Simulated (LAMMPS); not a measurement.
# How B₂O₃ glass is made in a simulation

85 atoms are held at 3000 K as a melt and then, over the shaded 270 ps, cooled to 300 K at 10 K/ps at fixed volume, with Guillot and Sator's pair potential (2007) with the boron terms of Wang and co-workers (2018) in LAMMPS; the cell has 1.80 g/cm³. Dots are single snapshots, and so few atoms make the temperature jump about.

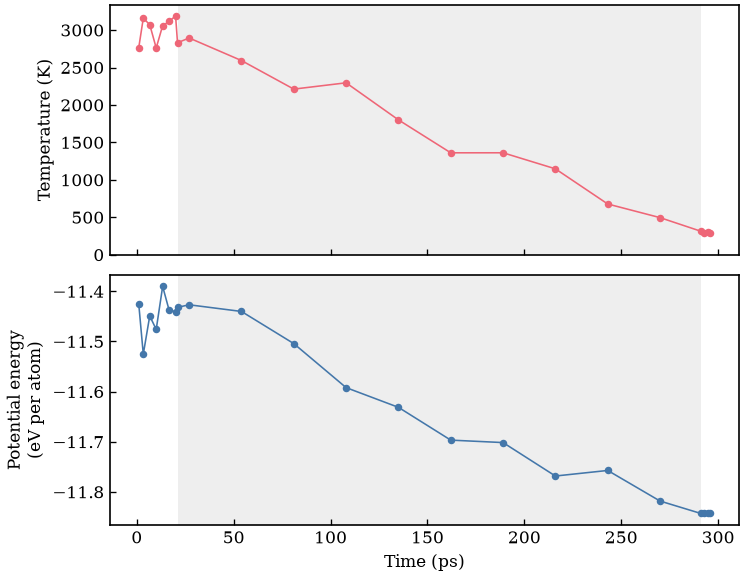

From the melt to the end the potential energy falls by 0.41 eV per atom. Atoms that swing about fixed places lose 3/2 k_B of it for each kelvin, 0.35 eV from the mean 3005 K of the melt to 300 K; the other 0.06 eV goes with the change of structure, and with the wider swings of a melt. 10 K/ps is 1 × 10¹³ K/s, far faster than bulk samples can be quenched.

Cost of the run (LAMMPS, preparing the cell, B2O3, 85 atoms): 1.7 min of wall time on 1 thread of Arm Neoverse V2, shared host.
